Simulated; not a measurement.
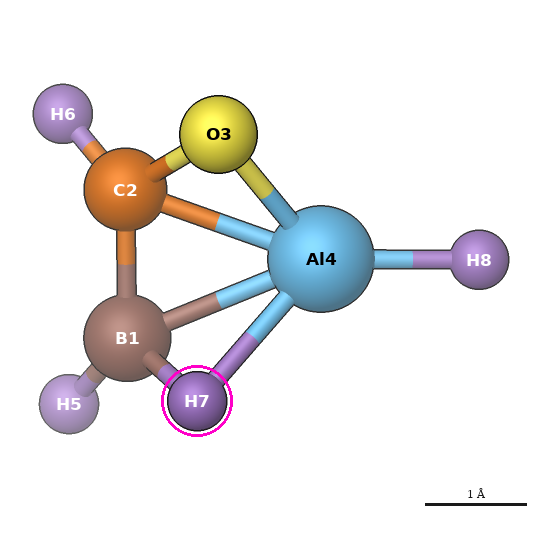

Orthographic view. Depth is shown by fading: the farther an atom, the more it takes the colour of the background. The geometry was computed by an optimisation with PBE-D4/def2-SVP. No frequency run is at hand to confirm it as a minimum.

### Name the neighbours of the circled atom.

The circled atom is H7; it is bonded to B1, Al4.

### Of B1 and H7, which is nearer the viewer?

H7; the bond to B1 points away from the viewer, so it looks shorter than its 1.28 Å.

### Which atom is farthest from the viewer?

H5, 1.1 Å behind the mean position.

Cost: the calculation behind this (8 atoms in its input) took 22 s of wall time on 2 threads of Arm Neoverse V2. The host was shared, so the time is rough. The program was a development build.
